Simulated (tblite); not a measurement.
## Run report: C7H13BFN, geometry relaxation (part 1 of 3)

System: C7H13BFN.
Method: GFN2-xTB geometry optimisation, gas phase (tblite 0.8.0).

It belongs to a series of runs on one base structure; here: constitutional isomer.

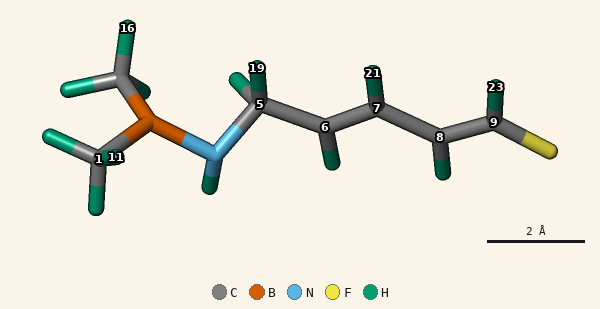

*The starting structure (stick view, seen at a tilt; atoms are numbered from 1 in the order of the input).*

Bond lengths as drawn: B–C 1.57 to 1.60 Å, B–N 1.54 Å, C–C 1.32 to 1.47 Å, C–F 1.36 Å, C–H 1.09 to 1.12 Å, C–N 1.45 Å and H–N 1.04 Å.

### The input
```
{"job": {"kind": "relax", "xc": "GFN2-xTB", "basis": "xTB"}, "charge": 0, "multiplicity": 1}
C     -3.483300    -0.785400     0.717200
B     -2.308800     0.009600    -0.022300
C     -2.749700     0.945700    -1.203700
N     -0.927100    -0.675100    -0.056300
C      0.033900     0.402500    -0.234800
C      1.413000    -0.078600    -0.302900
C      2.383500     0.287200     0.530100
C      3.719000    -0.302100     0.322800
C      4.755200    -0.017700     1.095200
F      5.957500    -0.606500     0.836400
H     -3.271800    -0.782300     1.791000
H     -3.478600    -1.792900     0.259400
H     -4.466900    -0.318800     0.453300
H     -3.809300     0.718900    -1.471200
H     -2.158100     0.703100    -2.108800
H     -2.646600     1.993300    -0.874000
H     -0.934300    -1.305600    -0.885400
H     -0.317900     0.918400    -1.154200
H     -0.145300     1.109400     0.618000
H      1.670700    -0.789200    -1.089500
H      2.179800     0.991900     1.337700
H      3.907200    -1.008100    -0.484600
H      4.673200     0.682100     1.936600
```

The first line tells a small driver script what to run in tblite; the rest is the geometry in Å.

Command:
```bash
OMP_NUM_THREADS=1 python <driver script> task.json out
```

### The program's output
```
step      E/eV     max force
  0    -827.52671    2.637
  1    -827.81024    1.739
  2    -828.04167    1.386
  3    -828.12106    0.832
  4    -828.21071    0.743
  5    -828.26524    0.709
  6    -828.35251    0.590
  7    -828.39645    0.581
  8    -828.44777    0.631
  9    -828.49902    0.687
 10    -828.56375    0.896
 11    -828.63933    0.863
 12    -828.70967    0.829
 13    -828.77859    0.694
 14    -828.68816    2.671
 15    -828.85089    0.533
 16    -828.88597    0.565
 17    -828.97664    0.842
 18    -829.01024    0.486
 19    -829.04639    0.403
 20    -829.07876    0.418
 21    -829.10343    0.504
 22    -829.12845    0.426
 23    -829.14982    0.351
 24    -829.16621    0.532
 25    -829.18187    0.321
 26    -829.19292    0.224
 27    -829.19999    0.233
 28    -829.20711    0.280
 29    -829.21709    0.295
 30    -829.22665    0.238
 31    -829.23480    0.193
 32    -829.24275    0.235
 33    -829.25430    0.271
 34    -829.27016    0.308
 35    -829.28584    0.255
 36    -829.29722    0.246
 37    -829.30354    0.253
 38    -829.30836    0.214
 39    -829.31387    0.142
 40    -829.31792    0.114
 41    -829.32039    0.098
 42    -829.32214    0.112
 43    -829.32380    0.105
 44    -829.32524    0.092
 45    -829.32635    0.083
 46    -829.32732    0.091
 47    -829.32848    0.093
 48    -829.32964    0.058
 49    -829.33061    0.059
 50    -829.33141    0.066
 51    -829.33237    0.082
 52    -829.33375    0.092
 53    -829.33550    0.096
 54    -829.33739    0.105
 55    -829.33937    0.088
 56    -829.34176    0.127
 57    -829.34465    0.124
 58    -829.34735    0.085
 59    -829.34936    0.086
 60    -829.35110    0.124
 61    -829.35306    0.119
 62    -829.35545    0.133
 63    -829.35787    0.118
 64    -829.35999    0.104
 65    -829.36181    0.099
 66    -829.36332    0.075
 67    -829.36428    0.068
 68    -829.36501    0.079
 69    -829.36572    0.082
 70    -829.36674    0.067
 71    -829.36737    0.048
 72    -829.36785    0.046
 73    -829.36820    0.045
 74    -829.36857    0.042
 75    -829.36892    0.045
 76    -829.36919    0.033
 77    -829.36942    0.036
 78    -829.36967    0.038
 79    -829.36995    0.033
 80    -829.37020    0.035
 81    -829.37042    0.032
 82    -829.37066    0.041
 83    -829.37091    0.037
 84    -829.37113    0.031
 85    -829.37130    0.028
 86    -829.37151    0.044
 87    -829.37184    0.067
 88    -829.37234    0.079
 89    -829.37295    0.064
 90    -829.37357    0.065
 91    -829.37416    0.052
 92    -829.37469    0.069
 93    -829.37508    0.061
 94    -829.37532    0.034
 95    -829.37553    0.034
 96    -829.37579    0.047
 97    -829.37615    0.068
 98    -829.37656    0.065
 99    -829.37688    0.040
100    -829.37715    0.034
101    -829.37752    0.055
102    -829.37808    0.086
103    -829.37894    0.092
104    -829.38010    0.085
105    -829.38168    0.092
106    -829.38345    0.115
107    -829.38521    0.131
108    -829.38658    0.147
109    -829.38843    0.081
110    -829.38969    0.070
111    -829.39132    0.094
112    -829.39286    0.125
113    -829.39490    0.097
114    -829.39650    0.117
115    -829.39764    0.079
116    -829.39857    0.110
117    -829.39971    0.092
118    -829.40099    0.076
119    -829.40207    0.056
120    -829.40272    0.054
121    -829.40312    0.052
122    -829.40342    0.054
123    -829.40379    0.036
124    -829.40415    0.079
125    -829.40448    0.040
126    -829.40476    0.035
127    -829.40509    0.035
128    -829.40528    0.032
129    -829.40550    0.038
130    -829.40572    0.031
131    -829.40597    0.034
132    -829.40620    0.032
133    -829.40636    0.059
134    -829.40651    0.025
135    -829.40666    0.024
136    -829.40684    0.026
137    -829.40697    0.029
138    -829.40711    0.025
139    -829.40721    0.023
140    -829.40729    0.020
141    -829.40738    0.026
142    -829.40749    0.032
143    -829.40762    0.027
144    -829.40774    0.018
145    -829.40782    0.017
146    -829.40787    0.015
147    -829.40792    0.012
148    -829.40796    0.011
149    -829.40800    0.011
150    -829.40803    0.013
151    -829.40807    0.011
152    -829.40810    0.010
```

### Trajectory as extended XYZ (Å, eV, eV/Å), 21 of the 153 frames kept, from step=0 to step=152
```
23
Properties=species:S:1:pos:R:3:forces:R:3 step=0 energy=-827.52671
C    -3.4833   -0.7854    0.7172    0.0840   0.7290  -0.6190
B    -2.3088    0.0096   -0.0223    0.1930  -2.5650  -0.5830
C    -2.7497    0.9457   -1.2037   -0.2880   0.0910  -0.1850
N    -0.9271   -0.6751   -0.0563   -1.8790   0.3200  -0.1560
C     0.0339    0.4025   -0.2348   -1.0420   0.7480  -0.0400
C     1.4130   -0.0786   -0.3029    0.5320  -0.0550  -0.2480
C     2.3835    0.2872    0.5301    0.8000  -0.6020  -0.3660
C     3.7190   -0.3021    0.3228   -0.5200   0.3880   0.2730
C     4.7552   -0.0177    1.0952    0.1270   0.1150   0.1750
F     5.9575   -0.6065    0.8364   -0.4760   0.5670   0.5240
H    -3.2718   -0.7823    1.7910   -0.5610  -0.4880  -0.3380
H    -3.4786   -1.7929    0.2594   -0.0300   0.4060   0.7860
H    -4.4669   -0.3188    0.4533    0.7540  -0.5000   0.7340
H    -3.8093    0.7189   -1.4712    0.7640   0.5550   0.2590
H    -2.1581    0.7031   -2.1088   -0.2410   0.7060   0.4160
H    -2.6466    1.9933   -0.8740   -0.1580  -0.3130  -0.7560
H    -0.9343   -1.3056   -0.8854    0.2290   0.4210   0.9760
H    -0.3179    0.9184   -1.1542    0.9550   0.3600   0.0280
H    -0.1453    1.1094    0.6180    0.4880  -0.4780  -0.5340
H     1.6707   -0.7892   -1.0895   -0.3290   0.1540   0.1300
H     2.1798    0.9919    1.3377    0.3930  -0.3110  -0.2560
H     3.9072   -1.0081   -0.4846   -0.4480   0.2350   0.1160
H     4.6732    0.6821    1.9366    0.6530  -0.4840  -0.3370
23
Properties=species:S:1:pos:R:3:forces:R:3 step=8 energy=-828.44777
C    -3.5134   -0.8474    0.7050    0.2000  -0.0410  -0.0580
B    -2.3716   -0.1434   -0.1677   -0.3580   0.0770  -0.0640
C    -2.7769    0.9717   -1.2488    0.0640  -0.0170   0.3160
N    -1.0021   -0.5881   -0.0997   -0.0150   0.1410  -0.3520
C     0.0151    0.4505   -0.2705    0.0550  -0.1960  -0.0020
C     1.3914   -0.1140   -0.3227    0.0130   0.0810  -0.1300
C     2.3884    0.2415    0.4850    0.2890   0.0130   0.1990
C     3.7185   -0.2923    0.3313    0.0550  -0.0940  -0.0170
C     4.7499    0.0055    1.1174    0.1100  -0.0490  -0.0020
F     5.9652   -0.5430    0.9198   -0.0580  -0.0440  -0.1030
H    -3.3198   -0.8647    1.7854    0.1660   0.1070  -0.3640
H    -3.5753   -1.9021    0.4140   -0.2560   0.2380   0.0330
H    -4.4788   -0.3493    0.5687    0.1640  -0.3640  -0.0350
H    -3.8306    0.8400   -1.4919    0.1360   0.1300  -0.2250
H    -2.1583    0.8615   -2.1477   -0.3190  -0.0270   0.0870
H    -2.6482    2.0078   -0.9400   -0.0440  -0.0450   0.1480
H    -0.8204   -1.4105   -0.6717    0.1460   0.0990   0.6060
H    -0.1191    1.0455   -1.1937   -0.1100  -0.0370   0.0720
H    -0.0766    1.1170    0.5932   -0.0170   0.0380  -0.1300
H     1.5720   -0.8113   -1.1381    0.0080   0.0290   0.1820
H     2.2655    0.9410    1.3041   -0.2160  -0.0390  -0.1450
H     3.8272   -0.9886   -0.4945    0.2740   0.0610   0.1790
H     4.7931    0.6726    1.9733   -0.2860  -0.0600  -0.1960
23
Properties=species:S:1:pos:R:3:forces:R:3 step=15 energy=-828.85089
C    -3.5076   -0.9304    0.6499   -0.1090  -0.0160  -0.1030
B    -2.4230   -0.1901   -0.2933    0.1310  -0.0540   0.2800
C    -2.8306    1.0277   -1.2314   -0.0450   0.0520  -0.2510
N    -1.0440   -0.5069   -0.2801   -0.1880   0.0010   0.0990
C     0.0357    0.4743   -0.3176   -0.1680   0.1710  -0.0640
C     1.3953   -0.1222   -0.3411    0.0710  -0.1720  -0.0560
C     2.3997    0.2079    0.4701    0.2260  -0.0100   0.0380
C     3.7418   -0.3200    0.3384    0.0590  -0.0190  -0.0040
C     4.7733   -0.0066    1.1200   -0.1910   0.0210  -0.0300
F     5.9973   -0.5408    0.9214   -0.3030   0.1610   0.0650
H    -3.2051   -0.8611    1.6992    0.1570   0.0290  -0.1930
H    -3.7236   -1.9824    0.4817    0.3920  -0.1410  -0.2160
H    -4.4925   -0.4665    0.5990    0.1180   0.2490  -0.1290
H    -3.8526    0.9843   -1.5826   -0.3770  -0.0150   0.2860
H    -2.2510    0.9444   -2.1439    0.3280   0.0850  -0.1750
H    -2.6617    2.0339   -0.8594    0.0060  -0.0400   0.2190
H    -0.6957   -1.4469   -0.1807   -0.1120  -0.0120   0.5210
H    -0.0480    1.1093   -1.2072   -0.1470   0.0130  -0.1820
H    -0.0499    1.1461    0.5452   -0.0710  -0.0250   0.0780
H     1.5443   -0.8497   -1.1204    0.1250  -0.1820  -0.1630
H     2.2291    0.9239    1.2602    0.0580   0.0700   0.0610
H     3.9246   -1.0064   -0.4753   -0.0680  -0.0810  -0.0440
H     4.7397    0.6779    1.9580    0.1100  -0.0860  -0.0390
23
Properties=species:S:1:pos:R:3:forces:R:3 step=23 energy=-829.14982
C    -3.4556   -0.9466    0.5588   -0.0470   0.0200   0.1540
B    -2.4001   -0.1744   -0.3391   -0.0450  -0.3210  -0.0540
C    -2.8421    1.0344   -1.2519    0.0540   0.1090   0.0110
N    -1.0527   -0.5064   -0.2202    0.0930  -0.0310   0.0990
C     0.0309    0.4501   -0.3524   -0.0120   0.1940   0.0980
C     1.3941   -0.1450   -0.3920    0.0500  -0.1310   0.0890
C     2.3877    0.1869    0.4338    0.1110   0.0440   0.0210
C     3.7216   -0.3456    0.3239    0.0590  -0.0190  -0.0010
C     4.7279    0.0022    1.1215    0.0160  -0.0660  -0.0500
F     5.9576   -0.5110    0.9347   -0.0170   0.0080   0.0430
H    -3.1151   -0.8624    1.5899   -0.0130  -0.1140   0.1120
H    -3.5894   -2.0088    0.3654    0.0440   0.0670  -0.1150
H    -4.4294   -0.4680    0.5264   -0.1200  -0.1200  -0.0930
H    -3.8975    1.0179   -1.4982   -0.0650  -0.0570  -0.0750
H    -2.2728    1.0691   -2.1752   -0.0170   0.0260  -0.1340
H    -2.6623    1.9737   -0.7432    0.0450   0.2380   0.0920
H    -0.7754   -1.3166    0.3164   -0.0280   0.0530   0.0720
H    -0.1223    1.0601   -1.2438   -0.0690  -0.0810  -0.2510
H    -0.0428    1.1378    0.4949    0.2000   0.2100   0.1970
H     1.5637   -0.8994   -1.1452   -0.0230  -0.0410  -0.1140
H     2.2576    0.9170    1.2188   -0.1860   0.0840   0.0060
H     3.9016   -1.0482   -0.4787    0.0750  -0.0060   0.0480
H     4.7101    0.6832    1.9653   -0.1050  -0.0690  -0.1590
23
Properties=species:S:1:pos:R:3:forces:R:3 step=30 energy=-829.22665
C    -3.4457   -0.9641    0.5376   -0.0170  -0.0310  -0.0210
B    -2.3880   -0.1712   -0.3437    0.1450  -0.0680   0.1490
C    -2.8269    1.0489   -1.2573   -0.0350   0.0380   0.0410
N    -1.0454   -0.4675   -0.1145   -0.0140   0.2280   0.0680
C     0.0464    0.4643   -0.3356   -0.0600   0.0690  -0.0260
C     1.3952   -0.1641   -0.4005   -0.0730  -0.0330  -0.0550
C     2.3912    0.1802    0.4146    0.0110  -0.0370  -0.0530
C     3.7206   -0.3651    0.3072    0.0440  -0.0070   0.0390
C     4.7182   -0.0133    1.1082    0.0220   0.0330   0.0260
F     5.9571   -0.5095    0.9638   -0.0100  -0.0470  -0.0060
H    -3.1314   -0.9257    1.5812   -0.0860  -0.0350  -0.0030
H    -3.5188   -2.0165    0.2790   -0.0460  -0.0530  -0.0510
H    -4.4406   -0.5332    0.4790   -0.0500  -0.0820  -0.0040
H    -3.8891    1.0179   -1.4742   -0.0860   0.0020  -0.0850
H    -2.3022    1.1534   -2.2053    0.0530  -0.1270   0.0530
H    -2.6535    1.9709   -0.7075    0.0230   0.1260   0.0300
H    -0.7999   -1.2096    0.5236    0.0330  -0.0180   0.0360
H    -0.1634    0.9716   -1.2823    0.0750   0.1060   0.0330
H     0.0538    1.2119    0.4774   -0.0370   0.0020  -0.1750
H     1.5411   -0.9076   -1.1693    0.0060  -0.0730  -0.0270
H     2.2093    0.9276    1.1772    0.1360  -0.0420   0.0130
H     3.9095   -1.0823   -0.4775   -0.0280  -0.0210  -0.0350
H     4.6578    0.6827    1.9292   -0.0070   0.0700   0.0530
23
Properties=species:S:1:pos:R:3:forces:R:3 step=38 energy=-829.30836
C    -3.4658   -1.0259    0.5037    0.0060   0.0000   0.0310
B    -2.3961   -0.1161   -0.2443    0.0910  -0.0400   0.0980
C    -2.8330    1.0671   -1.2056   -0.0010   0.0120  -0.0200
N    -1.0542   -0.3136    0.0619    0.0230  -0.0080  -0.2130
C     0.0651    0.5217   -0.3481   -0.0610   0.0700   0.0140
C     1.3846   -0.1850   -0.4285   -0.0830   0.0400   0.0130
C     2.4028    0.1454    0.3656   -0.0200   0.0150   0.0070
C     3.7299   -0.4067    0.2853   -0.0130  -0.0100   0.0050
C     4.7028   -0.0206    1.1012    0.0170  -0.0280   0.0060
F     5.9397   -0.5320    1.0110    0.0340   0.0280   0.0290
H    -3.2381   -1.0550    1.5681   -0.0460  -0.1060   0.0230
H    -3.4608   -2.0539    0.1456    0.0400   0.0020   0.0120
H    -4.4847   -0.6615    0.4033    0.0140   0.0150  -0.0350
H    -3.8837    1.0291   -1.4740   -0.0600  -0.0110   0.0130
H    -2.2693    1.0996   -2.1349    0.0560  -0.0060  -0.0250
H    -2.6637    2.0168   -0.7018   -0.0050   0.0750  -0.0300
H    -0.7812   -1.0381    0.7090    0.0300   0.0040   0.0390
H    -0.1716    0.9523   -1.3280    0.0110  -0.0650   0.0350
H     0.1577    1.3579    0.3628    0.0480  -0.0170  -0.0400
H     1.5109   -0.9542   -1.1798   -0.1370   0.0460   0.0180
H     2.2487    0.9006    1.1245    0.0570   0.0580   0.0240
H     3.9437   -1.1378   -0.4788   -0.0490  -0.0630  -0.0230
H     4.6116    0.7097    1.8917    0.0460  -0.0090   0.0190
23
Properties=species:S:1:pos:R:3:forces:R:3 step=46 energy=-829.32732
C    -3.4579   -1.0401    0.5010   -0.0120  -0.0300   0.0140
B    -2.3892   -0.0928   -0.2022    0.0050  -0.0370   0.0330
C    -2.8341    1.0733   -1.1868    0.0250  -0.0240   0.0000
N    -1.0430   -0.2888    0.0797   -0.0140   0.0820  -0.0360
C     0.0640    0.5487   -0.3540   -0.0110   0.0450   0.0360
C     1.3744   -0.1701   -0.4226   -0.0300   0.0090  -0.0230
C     2.4071    0.1465    0.3593   -0.0310   0.0060  -0.0090
C     3.7269   -0.4299    0.2842   -0.0280   0.0120   0.0040
C     4.7004   -0.0347    1.0970   -0.0030  -0.0180  -0.0060
F     5.9419   -0.5376    1.0235   -0.0030  -0.0160  -0.0030
H    -3.2874   -1.1300    1.5727    0.0320   0.0100   0.0000
H    -3.4138   -2.0511    0.0994    0.0120  -0.0080  -0.0290
H    -4.4776   -0.6899    0.3655   -0.0040  -0.0050  -0.0020
H    -3.8837    1.0197   -1.4639    0.0160  -0.0060   0.0120
H    -2.2533    1.0692   -2.1072   -0.0210   0.0240  -0.0450
H    -2.6725    2.0453   -0.7219   -0.0050   0.0030  -0.0130
H    -0.7610   -0.9827    0.7558    0.0350  -0.0340   0.0040
H    -0.1825    0.9423   -1.3461    0.0310  -0.0140   0.0390
H     0.1728    1.4029    0.3287   -0.0390   0.0420   0.0150
H     1.4506   -0.9504   -1.1663    0.0370  -0.0360   0.0080
H     2.2790    0.9189    1.1080    0.0230   0.0260  -0.0190
H     3.9282   -1.1745   -0.4723   -0.0380  -0.0150   0.0260
H     4.6058    0.7059    1.8789    0.0260  -0.0140  -0.0090
23
Properties=species:S:1:pos:R:3:forces:R:3 step=53 energy=-829.33550
C    -3.4457   -1.0530    0.4988   -0.0150  -0.0390  -0.0420
B    -2.3829   -0.0890   -0.1887    0.0350   0.0250  -0.0500
C    -2.8296    1.0695   -1.1877   -0.0240  -0.0200   0.0030
N    -1.0357   -0.2693    0.0923    0.0350   0.0070   0.0260
C     0.0592    0.5812   -0.3441    0.0060   0.0110  -0.0330
C     1.3627   -0.1497   -0.4071    0.0120   0.0350  -0.0090
C     2.4050    0.1660    0.3601    0.0010   0.0270   0.0330
C     3.7095   -0.4433    0.2915    0.0060   0.0090   0.0220
C     4.6965   -0.0537    1.0911    0.0120  -0.0090  -0.0130
F     5.9317   -0.5709    1.0119   -0.0070  -0.0620  -0.0020
H    -3.2831   -1.1641    1.5690    0.0400   0.0140   0.0020
H    -3.3910   -2.0532    0.0728    0.0270  -0.0360  -0.0110
H    -4.4672   -0.7128    0.3582   -0.0320   0.0270   0.0200
H    -3.8820    1.0004   -1.4523    0.0100   0.0290   0.0060
H    -2.2638    1.0587   -2.1202   -0.0210  -0.0130   0.0550
H    -2.6729    2.0532   -0.7419   -0.0050  -0.0660  -0.0180
H    -0.7246   -0.9742    0.7481   -0.0800   0.0430  -0.0310
H    -0.1755    0.9614   -1.3438   -0.0360   0.0050   0.0250
H     0.1464    1.4471    0.3298    0.0600  -0.0510  -0.0170
H     1.4315   -0.9517   -1.1299   -0.0330   0.0010   0.0200
H     2.3006    0.9636    1.0833    0.0120   0.0450   0.0300
H     3.8819   -1.2116   -0.4487    0.0010   0.0140   0.0230
H     4.6242    0.6954    1.8676   -0.0030   0.0030  -0.0390
23
Properties=species:S:1:pos:R:3:forces:R:3 step=61 energy=-829.35306
C    -3.4081   -1.1063    0.4619    0.0350  -0.0070  -0.0050
B    -2.3726   -0.0923   -0.1935    0.0220   0.0960  -0.0530
C    -2.8453    1.0515   -1.1936   -0.0230   0.0320  -0.0270
N    -1.0267   -0.1980    0.1273    0.0280  -0.0570   0.0160
C     0.0566    0.6580   -0.3305   -0.0410   0.0130  -0.0070
C     1.3483   -0.0884   -0.3710   -0.0380   0.0020   0.0310
C     2.4068    0.2361    0.3708    0.0190  -0.0140  -0.0310
C     3.6649   -0.4636    0.3223    0.0390  -0.0020  -0.0300
C     4.6989   -0.1053    1.0733   -0.0090   0.0080   0.0120
F     5.8896   -0.7187    0.9954   -0.0260  -0.0300   0.0370
H    -3.2230   -1.2434    1.5239    0.0250  -0.0340   0.0640
H    -3.3319   -2.0915    0.0032   -0.0120   0.0110  -0.0080
H    -4.4391   -0.7806    0.3532    0.0060  -0.0160  -0.0190
H    -3.9047    0.9845   -1.4294    0.0250   0.0260  -0.0090
H    -2.3014    1.0272   -2.1386   -0.0320  -0.0300   0.0300
H    -2.6694    2.0404   -0.7679   -0.0220  -0.0520  -0.0020
H    -0.7013   -0.9086    0.7710   -0.0610   0.1010  -0.0170
H    -0.1939    1.0187   -1.3336    0.0170  -0.0120   0.0150
H     0.1647    1.5369    0.3208   -0.0610  -0.0320   0.0430
H     1.3671   -0.9522   -1.0235    0.0540   0.0320   0.0160
H     2.3666    1.0913    1.0349   -0.0430  -0.0320  -0.0320
H     3.7608   -1.2839   -0.3726    0.0210  -0.0270  -0.0160
H     4.6884    0.6881    1.8061    0.0790   0.0260  -0.0050
```

Cost: a run of the GFN2-xTB geometry optimisation behind this (23 atoms in its input) took 1.1 s of wall time on one thread of Intel Xeon 6975P-C, with a peak memory of 0.18 GiB. The host was shared, so the time is rough.
